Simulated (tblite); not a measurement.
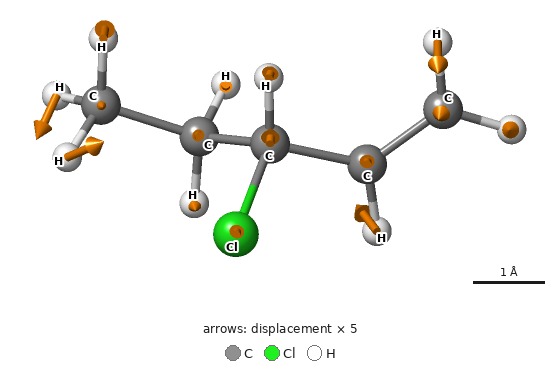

A relaxation of C5H9Cl. The starting structure is drawn; orange arrows show the displacements, magnified 5 times. The two geometries are superimposed by the best rigid fit.

Style: ball-and-stick. Shown at a tilt.

These are results of GFN2-xTB geometry optimisation, gas phase (tblite 0.8.0), not measurements. 

> Atoms of which element are displaced furthest, and by how much?

Hydrogen: up to 0.16 Å, against 0.07 Å for carbon.

> What happened in the run?

Over 66 geometry steps the energy falls by 0.066 eV. An H atom moves most after the best rigid fit: 0.16 Å. By element the largest moves are H 0.16 Å, C 0.07 Å, Cl 0.04 Å. Near-neighbour distances that change, for instance: C–Cl 1.780 → 1.807 Å, C–C 1.342 → 1.320 Å, C–H 1.102 → 1.082 Å, C–C 1.539 → 1.525 Å. Among the angles between lasting bonds that change: C–C–H 117.8° → 121.0°, C–C–H 107.4° → 109.7°.

Time and hardware: the GFN2-xTB geometry optimisation behind this (15 atoms in its input) took 0.37 s on one thread of Arm Neoverse V1, with a peak memory of 0.18 GiB. The host was shared, so the time is rough.
